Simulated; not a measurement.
# 1T-HgF2 monolayer in a perpendicular field

What dipole does a perpendicular field induce in the 1T-HgF2 monolayer, and does the gap follow? A positive field points along +c.

Method: plane-wave DFT, PBE-D3(BJ), built-in PAW.

### 1. The structure

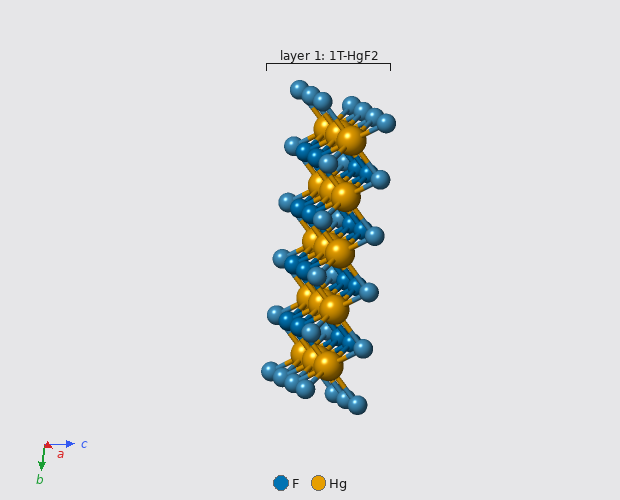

The starting structure, seen from the side, with the c axis across the page (fluorine blue, mercury orange). 2×4×1 cells are drawn. Some periodic images of atoms are drawn too.

The cell holds 3 atoms: 2 F and 1 Hg. Cell: a = 2.568 Å, b = 2.568 Å, c = 35.393 Å, α = 90.0°, β = 90.0°, γ = 120.0°. Vacuum lies along c.

### 2. Relaxing the slab

The starting cell is a guess, so the in-plane lattice and the atoms are relaxed first, with the slab cut off from its images along the normal.

input.yaml reads:

```yaml
crystal:
  lattice:
    - [2.568164, 0.0, 0.0]
    - [-1.284082, 2.2240952651, 0.0]
    - [0.0, 0.0, 35.3925758558]
  atoms:
    - { symbol: F, position: [0.6666666667, 0.3333333333, 0.4690249183] }
    - { symbol: Hg, position: [0.0, 0.0, 0.5] }
    - { symbol: F, position: [0.3333333333, 0.6666666667, 0.5309750817] }
  periodic: [true, true, false]
kpoints:
  mp_grid: { grid: [12, 12, 1] }
hamiltonian:
  xc: pbe
  dispersion: d3bj
scf:
  occupations: { method: fermi_dirac, width: 0.05 }
  convergence: { dr2_threshold: 1.0e-09 }
relax:
  f_tol: 0.004
  max_steps: 90
  cell: {}
output:
  write_potential: true
  write_density: true
  volumetric_format: npy
```

Command:

```sh
$ dft run input.yaml --threads 2 --pin off --max-ram 3072MiB --backend cpu --events-out ev --progress --plain --runs-dir out
```

Numbers of over 12 decimals in the logs are rounded to 6 here.

Output:

```text
Warning: relax.cell: scf.convergence.dr2_threshold = 1e-9 eV is looser than the 2.01804256465e-10 eV advised for a relaxation that steers and ends on the stress (1e-10 eV for each atom of the cell: 3, times the square of relax.cell.stress_2d_tol = 0.05 N/m over 12.2 Å (the atoms' height at the walk's start and 5 Å past either face), 4.101e-2 GPa, over a crystal's default 0.05). What an SCF threshold leaves in a stress goes as its square root, and in the free energy as the threshold itself, and one threshold admits the most on a small cell: [figures from the program's tests cut] Set scf.convergence.dr2_threshold to 2.01804256465e-10 eV or tighter. [rest of the remark cut]
Engine: dft, x86_64-unknown-linux-gnu
Pseudopotentials: kind: paw
Pseudopotential: F, paw, valence charge 7, recommended cutoff 420 eV (normal), F.paw
Pseudopotential: Hg, paw, valence charge 20, recommended cutoff 420 eV (normal), Hg.paw
Functional definition: PBE
  parameter kappa = 0.804
  parameter beta = 0.066725
  exchange = pbe_x(kappa = kappa, mu = beta*pi^2/3)
  correlation = pbe_c(beta = beta)
Crystal: 3 atoms, lattice volume = 202.157 Å³
Basis set: ecut = 420 eV, 4037 PW (Γ), exchange–correlation on 36×36×480 points (8 copies of the dense FFT grid, shifted against one another)
Bands: 21, of which v1, the nominal top of the filled ones, is band 17 counted from 1 (16 counted from 0)
Symmetry: 12 space group operations
Space group: P-3m1 (ITA 164), of the structure as read, at distance tolerance 5.9e-5 Å
k-points: 19 of 144
Non-local potential: F, projectors of the file, l = 0: 2, l = 1: 2, l = 2: 1
Non-local potential: Hg, projectors of the file, l = 0: 3, l = 1: 2, l = 2: 2, l = 3: 1
PAW form: soft (Blöchl's): semilocal exchange-correlation on the pseudo side does not see the compensation charge
PAW one-centre angular grid: F, 110 points (default); XC on 64 Gauss nodes
PAW one-centre angular grid: Hg, 590 points (default); XC on 64 Gauss nodes
Initial density: superposition of atomic densities (neutral atoms: chi_scale 0, normalization atom), corrected by the library's trained network
Initial wavefunctions: pseudopotential atomic-orbital guess
Functional: x = pbe(κ = 0.804, μ = 0.219515), c = pbe(β = 0.066725)
SCF iter   1: F=—  HF=-15414.158206 eV  |F-HF|=—  |Δ(HF+E_count)|=         —  Δρ=1.12e-2  dr2=1.34e-1  ethr=1.77e-3  ⟨swp⟩=17.2  Hψ=4278  notcnv=0
preconditioner: auto → Resta (q_TF=auto, 2.027 Å⁻¹)  ε∞=1.5  [insulator: Δε(μ)=1.568 eV  Ē_g=18.574 eV  σ=0.050 eV  W_gap=1.00  n_scr=22 (ndim 8)  ℏωp=13.3 eV  f_vac=0.856  D(μ)=0.00/eV (n_scr^D=0)  ε∞_Penn≈1.5  vacuum switching on, ρ_ref=2.5e-2 e/Å³]
SCF iter   2: F=—  HF=-15414.126024 eV  |F-HF|=—  |Δ(HF+E_count)|=   3.22e-2  Δρ=4.04e-3  dr2=9.27e-3  ethr=3.95e-4  ⟨swp⟩=5.2  Hψ=1242  notcnv=0
SCF iter   3: F=—  HF=-15414.128088 eV  |F-HF|=—  |Δ(HF+E_count)|=   2.06e-3  Δρ=1.43e-3  dr2=1.24e-3  ethr=2.73e-5  ⟨swp⟩=4.3  Hψ=1141  notcnv=0
SCF iter   4: F=—  HF=-15414.128137 eV  |F-HF|=—  |Δ(HF+E_count)|=   4.87e-5  Δρ=4.57e-4  dr2=2.17e-4  ethr=3.64e-6  ⟨swp⟩=4.1  Hψ=1196  notcnv=0
SCF iter   5: F=—  HF=-15414.128129 eV  |F-HF|=—  |Δ(HF+E_count)|=   7.73e-6  Δρ=6.56e-5  dr2=3.59e-6  ethr=6.39e-7  ⟨swp⟩=4.5  Hψ=1086  notcnv=0
SCF iter   6: F=—  HF=-15414.127995 eV  |F-HF|=—  |Δ(HF+E_count)|=   1.34e-4  Δρ=2.56e-5  dr2=7.88e-7  ethr=1.06e-8  ⟨swp⟩=4.3  Hψ=1137  notcnv=0
SCF iter   7: F=—  HF=-15414.127995 eV  |F-HF|=—  |Δ(HF+E_count)|=   2.43e-7  Δρ=3.55e-6  dr2=1.56e-8  ethr=2.32e-9  ⟨swp⟩=3.2  Hψ=914  notcnv=0
SCF iter   8: F=-15414.127995 eV  HF=-15414.127995 eV  |F-HF|=4.00e-10  |Δ(HF+E_count)|=   1.49e-8  Δρ=4.80e-7  dr2=1.90e-10  ethr=2.94e-12  ⟨swp⟩=13.0  Hψ=4557  notcnv=0
SCF 1 converged in 8 iterations: F = -15414.127995 eV  dr2 = 1.90e-10
  greatest PAW one-centre occupation: 1.003 electrons in one spin orbital (limit 2), on the Hg atom at site 1 (counted from 0), in its partial waves of l = 1
relax step   1: F+E_penalty+E_count = -15414.12799495 eV  Δ(F+E_penalty+E_count) = +0.000e0 eV  max|allowed force component| = 2.046e1 eV/Å  Δτ_max = 0.0000 Å  P = +156.181 N/m  Ω = 202.157 Å³  fix = [c, alpha, beta]  reactions: c +0.000 N/m  (8 SCF iters, accepted)
Crystal: 3 atoms, lattice volume = 212.201 Å³
Basis set: ecut = 420 eV, 4265 PW (Γ), exchange–correlation on 36×36×480 points (8 copies of the dense FFT grid, shifted against one another)
Initial density: handed on by an earlier stage of this run
Initial wavefunctions: those handed on with the density
iter 1 solved again at ethr=1.73e-3 eV; its pass at ethr=3.10e-3 eV (dr2=5.90e-1 eV) is discarded
SCF iter   1: F=—  HF=-15422.230555 eV  |F-HF|=—  |Δ(HF+E_count)|=         —  Δρ=1.89e-2  dr2=5.86e-1  ethr=1.73e-3  ⟨swp⟩=1.4  Hψ=3540  notcnv=0
preconditioner: auto → Resta (q_TF=auto, 2.011 Å⁻¹)  ε∞=1.6  [insulator: Δε(μ)=1.400 eV  Ē_g=16.641 eV  σ=0.050 eV  W_gap=1.00  n_scr=22 (ndim 8)  ℏωp=13.0 eV  f_vac=0.849  D(μ)=0.00/eV (n_scr^D=0)  ε∞_Penn≈1.6  vacuum switching on, ρ_ref=2.0e-2 e/Å³]
SCF iter   2: F=—  HF=-15422.000409 eV  |F-HF|=—  |Δ(HF+E_count)|=   2.30e-1  Δρ=5.48e-3  dr2=3.34e-2  ethr=1.72e-3  ⟨swp⟩=5.3  Hψ=1102  notcnv=0
SCF iter   3: F=—  HF=-15421.992775 eV  |F-HF|=—  |Δ(HF+E_count)|=   7.63e-3  Δρ=1.23e-3  dr2=1.19e-3  ethr=9.82e-5  ⟨swp⟩=4.7  Hψ=1270  notcnv=0  defer=1
SCF iter   4: F=—  HF=-15421.992982 eV  |F-HF|=—  |Δ(HF+E_count)|=   2.07e-4  Δρ=3.72e-4  dr2=1.74e-4  ethr=3.50e-6  ⟨swp⟩=4.1  Hψ=1127  notcnv=0
SCF iter   5: F=—  HF=-15421.992961 eV  |F-HF|=—  |Δ(HF+E_count)|=   2.10e-5  Δρ=2.27e-4  dr2=6.45e-5  ethr=5.11e-7  ⟨swp⟩=3.6  Hψ=913  notcnv=0
SCF iter   6: F=—  HF=-15421.993078 eV  |F-HF|=—  |Δ(HF+E_count)|=   1.17e-4  Δρ=4.03e-5  dr2=1.86e-6  ethr=1.90e-7  ⟨swp⟩=3.7  Hψ=933  notcnv=0
SCF iter   7: F=—  HF=-15421.993047 eV  |F-HF|=—  |Δ(HF+E_count)|=   3.11e-5  Δρ=9.78e-6  dr2=7.31e-8  ethr=5.48e-9  ⟨swp⟩=3.3  Hψ=985  notcnv=0
SCF iter   8: F=—  HF=-15421.993047 eV  |F-HF|=—  |Δ(HF+E_count)|=   6.62e-8  Δρ=2.66e-6  dr2=8.06e-9  ethr=2.15e-10  ⟨swp⟩=3.7  Hψ=1071  notcnv=0
SCF iter   9: F=-15421.993047 eV  HF=-15421.993047 eV  |F-HF|=3.82e-11  |Δ(HF+E_count)|=   1.11e-9  Δρ=2.60e-7  dr2=5.91e-11  ethr=2.94e-12  ⟨swp⟩=14.2  Hψ=3841  notcnv=0
SCF 2 converged in 9 iterations: F = -15421.993047 eV  dr2 = 5.91e-11
  greatest PAW one-centre occupation: 1.001 electrons in one spin orbital (limit 2), on the Hg atom at site 1 (counted from 0), in its partial waves of l = 1
[...]
relax step  16: F+E_penalty+E_count = -15428.83806053 eV  Δ(F+E_penalty+E_count) = -2.188e-2 eV  max|allowed force component| = 5.110e-2 eV/Å  Δτ_max = 0.1274 Å  P = -0.575 N/m  Ω = 406.056 Å³  energy of the carried Pulay correction = -4.530e-2 eV  fix = [c, alpha, beta]  reactions: c -0.000 N/m  (9 SCF iters, accepted)
relax step  17: F+E_penalty+E_count = -15428.84425637 eV  Δ(F+E_penalty+E_count) = -6.196e-3 eV  max|allowed force component| = 1.413e-2 eV/Å  Δτ_max = 0.0078 Å  P = -0.008 N/m  Ω = 401.620 Å³  energy of the carried Pulay correction = -4.088e-2 eV  fix = [c, alpha, beta]  reactions: c -0.000 N/m  (7 SCF iters, accepted)
relax step  18: F+E_penalty+E_count = -15428.84379786 eV  Δ(F+E_penalty+E_count) = +4.585e-4 eV  max|allowed force component| = 1.627e-3 eV/Å  Δτ_max = 0.0051 Å  P = +0.006 N/m  Ω = 402.139 Å³  energy of the carried Pulay correction = -4.140e-2 eV  fix = [c, alpha, beta]  reactions: c +0.000 N/m  (6 SCF iters, accepted)
relax step  19: F+E_penalty+E_count = -15428.90230193 eV  Δ(F+E_penalty+E_count) = -5.850e-2 eV  max|allowed force component| = 6.189e-3 eV/Å  Δτ_max = 0.0000 Å  P = +0.675 N/m  Ω = 402.139 Å³  fix = [c, alpha, beta]  reactions: c +0.000 N/m  stress off target by 6.75e-1 N/m on what of the cell is left free  SCF on the basis re-selected at this cell (its energy is not comparable with the rows above)  (7 SCF iters)
relax step  20: F+E_penalty+E_count = -15428.90460322 eV  Δ(F+E_penalty+E_count) = -2.301e-3 eV  max|allowed force component| = 1.448e-3 eV/Å  Δτ_max = 0.0193 Å  P = +0.263 N/m  Ω = 408.093 Å³  energy of the carried Pulay correction = -2.527e-3 eV  fix = [c, alpha, beta]  reactions: c +0.000 N/m  (8 SCF iters, accepted)
relax step  21: F+E_penalty+E_count = -15428.90379463 eV  Δ(F+E_penalty+E_count) = +8.086e-4 eV  max|allowed force component| = 3.587e-3 eV/Å  Δτ_max = 0.0127 Å  P = +0.011 N/m  Ω = 411.910 Å³  energy of the carried Pulay correction = -4.320e-3 eV  fix = [c, alpha, beta]  reactions: c +0.000 N/m  (7 SCF iters, accepted)
iter 1 solved again at ethr=2.08e-6 eV; its pass at ethr=3.10e-3 eV (dr2=7.06e-4 eV) is discarded
SCF iter   1: F=—  HF=-15428.905479 eV  |F-HF|=—  |Δ(HF+E_count)|=         —  Δρ=1.32e-4  dr2=6.47e-6  ethr=2.08e-6  ⟨swp⟩=4.5  Hψ=4130  notcnv=0
preconditioner: auto → Resta (q_TF=auto, 1.800 Å⁻¹)  ε∞=1.5  [insulator: Δε(μ)=1.860 eV  Ē_g=13.207 eV  σ=0.050 eV  W_gap=1.00  n_scr=20 (ndim 8)  ℏωp=9.3 eV  f_vac=0.866  D(μ)=0.00/eV (n_scr^D=0)  ε∞_Penn≈1.5  vacuum switching on, ρ_ref=1.3e-2 e/Å³]
SCF iter   2: F=—  HF=-15428.907292 eV  |F-HF|=—  |Δ(HF+E_count)|=   1.81e-3  Δρ=6.21e-5  dr2=2.77e-6  ethr=1.90e-8  ⟨swp⟩=3.3  Hψ=979  notcnv=0
SCF iter   3: F=—  HF=-15428.908015 eV  |F-HF|=—  |Δ(HF+E_count)|=   7.22e-4  Δρ=3.28e-5  dr2=6.49e-7  ethr=8.15e-9  ⟨swp⟩=3.3  Hψ=785  notcnv=0
SCF iter   4: F=—  HF=-15428.908343 eV  |F-HF|=—  |Δ(HF+E_count)|=   3.28e-4  Δρ=2.40e-6  dr2=6.28e-9  ethr=1.91e-9  ⟨swp⟩=3.0  Hψ=789  notcnv=0
iter 5 met the thresholds in force, and the SCF goes on: an eigenvalue changes by 2.96 meV, over its tolerance of 1.05 meV (output.eigenvalues, Limitations)
SCF iter   5: F=-15428.908348 eV  HF=-15428.908348 eV  |F-HF|=4.16e-7  |Δ(HF+E_count)|=   4.98e-6  Δρ=3.92e-7  dr2=2.03e-10  ethr=2.94e-12  ⟨swp⟩=21.1  Hψ=3757  notcnv=0
iter 6 met the thresholds in force, and the SCF goes on: an eigenvalue changes by 6.21 meV, over its tolerance of 1.01 meV (output.eigenvalues, Limitations)
SCF iter   6: F=-15428.908348 eV  HF=-15428.908348 eV  |F-HF|=3.48e-8  |Δ(HF+E_count)|=   3.81e-7  Δρ=6.76e-8  dr2=1.16e-11  ethr=1.00e-12  ⟨swp⟩=9.9  Hψ=2739  notcnv=0
Mixer restart at iter 6: flushing history
SCF iter   7: F=-15428.908348 eV  HF=-15428.908348 eV  |F-HF|=1.82e-11  |Δ(HF+E_count)|=   3.48e-8  Δρ=2.42e-8  dr2=3.77e-12  ethr=1.00e-12  ⟨swp⟩=9.1  Hψ=2477  notcnv=0
SCF 22 converged in 7 iterations: F = -15428.908348 eV  dr2 = 3.77e-12
relax step  22: F+E_penalty+E_count = -15428.90834839 eV  Δ(F+E_penalty+E_count) = -4.554e-3 eV  max|allowed force component| = 3.110e-3 eV/Å  Δτ_max = 0.0000 Å  P = +0.044 N/m  Ω = 411.910 Å³  fix = [c, alpha, beta]  reactions: c +0.000 N/m  stress off target by 4.38e-2 N/m on what of the cell is left free  SCF on the basis re-selected at this cell (its energy is not comparable with the rows above)  (7 SCF iters)
basis re-selected at this cell: Δ(F+E_penalty+E_count) = -4.554e-3 eV, ΔP = +0.033 N/m vs the last step (what re-selecting the basis moved, of the pressure what is left beyond the Pulay correction that the steps carried, after the strain that the cell walked since its last selection, with what the two solves' SCF thresholds leave and, on support functions, any second-order correction that the steps lacked; it is no m [...]
WARN: The output density's exchange-correlation potential varies sharply where the density is thin. Do not read a vacuum level from v_tot or v_xc, or from such a field of the output density. On a cell that repeats whose density bears no net charge and no dipole along the vacuum's axis use v_es (v_loc + v_h of the components); under efield.dipole_correction with no amplitude use v_es + v_field, which holds any externa [...]
SCF converged after 7 iterations
an eigenvalue changed by more than its tolerance at an iteration that met the thresholds in force, so the SCF went on 2 times, its first undamped step at iteration 6: the last check found none over its tolerance
Free energy (F): -15428.908348 eV
Harris-Foulkes:  -15428.908348 eV  (|F-HF|=1.82e-11)
Internal energy: -15428.908348 eV  (E = F + TS)
E sigma→0 (E₀):  -15428.908348 eV
Fermi energy:    -7.199386 eV
--- Per-component energies (eV) ---
  E_band       = -1005.311580
  E_kinetic    = 1011.135686
  E_local      = -75244.164715  (includes V_loc(G=0)·N_el)
  E_nonlocal   = 223.991081
  E_hartree    = 37018.670321
  E_xc         = -376.435179
  E_vxc        = -462.030450  (∫ρ·V_xc dr)
  E_paw        = -10345.284451  (= ΣΔE_a)
  E_vpaw       = -571.589371  (= ΣTr[D̂ρ^β])
  E_aug_tail   = 0.005272  (compensation charges beyond the density's cutoff)
  E_ewald      = 32283.421004
  E_disp       = -0.247368  (pairwise vdW)
  E_smearing   = -0.000000  (= −TS)
  E_closure    = 0.000000  (closes the sum)
  Σ components = -15428.908348   (vs F -15428.908348, Δ=0.00e0)
--- Forces (eV/Å), atoms counted from 1 ---
  atom   1  F      0.00000000    -0.00000000     0.00310999
  atom   2  Hg    -0.00000000     0.00000000     0.00000000
  atom   3  F     -0.00000000     0.00000000    -0.00310999
  max |Σ_I F_I| component: 4.63e-18 eV/Å
--- 2D stress c σ (N/m, compression-positive) ---
        0.043838       0.000000       0.000000
        0.000000       0.043838       0.000000
        0.000000       0.000000       0.000000
  P = ½ c Tr σ = 0.0438 N/m
--- Band table (eV; the first three rows and the last of 19) ---
  k-point 0: bands = [... 13 lower, -10.0851, -9.7213, -8.1836, -8.1836, -6.3233, -1.7321 (-1.7321°), -0.1780, 0.0854]
  k-point 1: bands = [... 13 lower, -9.8638, -9.6888, -8.2874, -8.2105, -6.1547, -1.5980 (-1.5980°), -0.0848, 0.1911]
  k-point 2: bands = [... 13 lower, -9.7838, -9.6182, -8.5499, -8.2728, -5.6936, -1.2262 (-1.2262°), 0.1891, 0.5064]
  k-point 18: bands = [... 13 lower, -10.1409, -10.1409, -8.7967, -8.7967, -3.2964, 1.5766, 1.7800, 1.7800]
  ° read free of the cell's end (the report's vacuum.weakly_bound_levels)
--- Relaxed structure (18 steps of the walk, 18 accepted, 4 SCFs on fresh bases) ---
  F+E_penalty+E_count = -15428.90834839 eV   max|allowed force component| = 3.110e-3 eV/Å   (the final SCF, on the basis selected at the relaxed cell)
  cell:  # Å, volume = 411.9102 Å³
    - [3.665894, 0, 0]
    - [-1.832947, 3.174757, 0]
    - [0, 0, 35.3925758558]
  atoms:
    - { symbol: F, position: [0.666667, 0.333333, 0.471332] }
    - { symbol: Hg, position: [0, 0, 0.500000] }
    - { symbol: F, position: [0.333333, 0.666667, 0.528668] }
```

It took 63 s on 2 threads of Intel Xeon Platinum 8488C (Sapphire Rapids), shared host; peak memory 0.69 GiB.

Step by step:

| step | energy less that of the first step (eV) | largest force component (eV/Å) | volume (Å³) |
| --- | --- | --- | --- |
| 1 | 0.0000 | 20.4556 | 202.16 |
| 2 | -7.8651 | 10.1541 | 212.20 |
| 3 | -11.6306 | 3.8292 | 229.11 |
| 4 | -12.8523 | 1.4735 | 250.71 |
| 5 | -13.2067 | 0.3875 | 273.11 |
| 6 | -13.2206 | 0.0961 | 275.95 |
| 7 | -13.2220 | 0.0007 | 275.42 |
| 8 | -13.2221 | 0.0001 | 275.28 |
| 9* | -13.7150 | 0.0215 | 275.28 |
| 10 | -14.0396 | 0.0352 | 298.76 |
| 11 | -14.2495 | 0.1331 | 323.26 |
| 12 | -14.3252 | 0.1090 | 348.67 |
| 13 | -14.3252 | 0.0017 | 351.33 |
| 14* | -14.5739 | 0.0087 | 351.33 |
| 15 | -14.6882 | 0.2014 | 378.49 |
| 16 | -14.7101 | 0.0511 | 406.06 |
| 17 | -14.7163 | 0.0141 | 401.62 |
| 18 | -14.7158 | 0.0016 | 402.14 |
| 19* | -14.7743 | 0.0062 | 402.14 |
| 20 | -14.7766 | 0.0014 | 408.09 |
| 21 | -14.7758 | 0.0036 | 411.91 |
| 22* | -14.7804 | 0.0031 | 411.91 |

Relaxation steps marked * repeat the geometry before them on a plane-wave basis chosen anew for their cell, so energy and pressure can jump there.

Forces are held to the 12 operations that the run works with; a distortion that breaks them can't arise in this run.

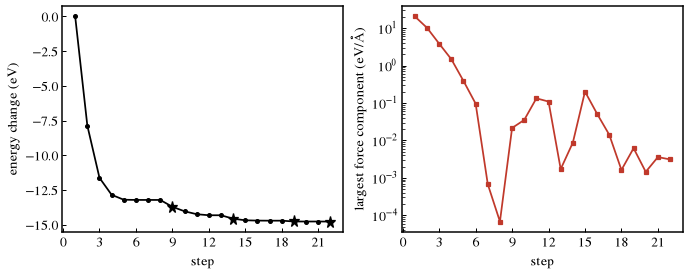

Energy and largest force along the relaxation. Stars mark steps on a basis chosen anew.

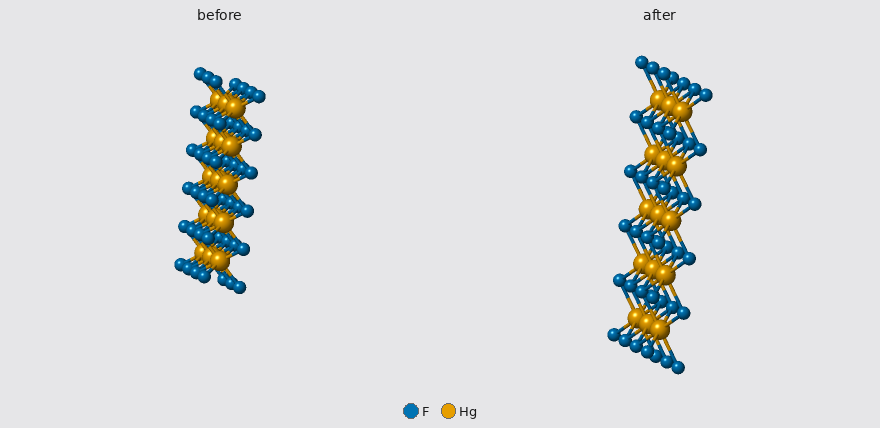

Before and after, at one scale.

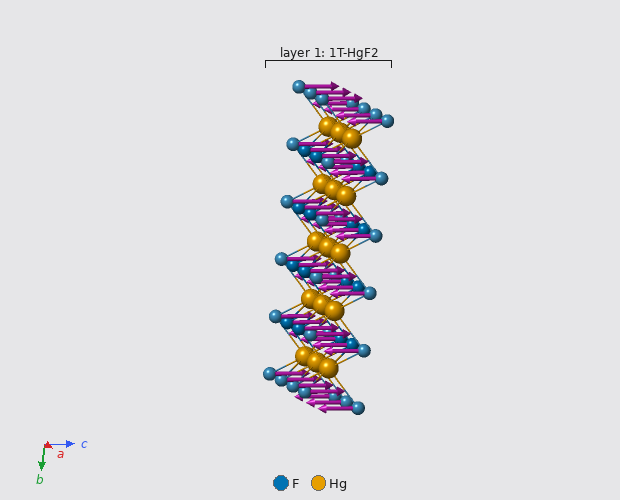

Displacements in the relaxation, exaggerated, measured against the changing cell; the longest in the cell stands for 0.08 Å. 2×4×1 cells are drawn. Some periodic images of atoms are drawn too.

| cell as run | before | after | change |
| --- | --- | --- | --- |
| a (Å) | 2.568 | 3.666 | +42.7 % |
| b (Å) | 2.568 | 3.666 | +42.7 % |

The atoms that moved most (Å, along periodic axes as changes of fractional coordinates times the final cell, across vacuum about the mean position):

| atom | dx | dy | dz | length |
| --- | --- | --- | --- | --- |
| F3 | 0.000 | 0.000 | -0.082 | 0.082 |
| F1 | 0.000 | 0.000 | 0.082 | 0.082 |

The relaxed structure:

```cif
data_structure
_symmetry_space_group_name_H-M 'P 1'
_symmetry_Int_Tables_number 1
_cell_length_a 3.6659
_cell_length_b 3.6659
_cell_length_c 35.3926
_cell_angle_alpha 90.000
_cell_angle_beta 90.000
_cell_angle_gamma 120.000
_cell_volume 411.91
loop_
_atom_site_label
_atom_site_type_symbol
_atom_site_fract_x
_atom_site_fract_y
_atom_site_fract_z
_atom_site_occupancy
F1 F 0.66667 0.33333 0.47133 1
Hg2 Hg 0.00000 0.00000 0.50000 1
F3 F 0.33333 0.66667 0.52867 1
```

Numbers from this step:

```yaml
gap_on_the_k_mesh: 1.860 eV
```

The lattice constant a goes from 2.568 to 3.666 Å.

(Part 1 of 2 ends here.)

[Logs are printed without paths, hosts, clocks, repeated set-up lines and the standing remarks that a program may print on its own settings, such as how far it seeks lower states.]

[Hosts, paths, dates, database ids (printed as entryN), source tags and the programs' standing remarks are cut or masked in the printed files.]

[Maps of the electrostatic potential energy from the program leave out the sawtooth potential of an applied field or a dipole correction, so their vacuum need not be flat; planar profiles and work functions include it.]
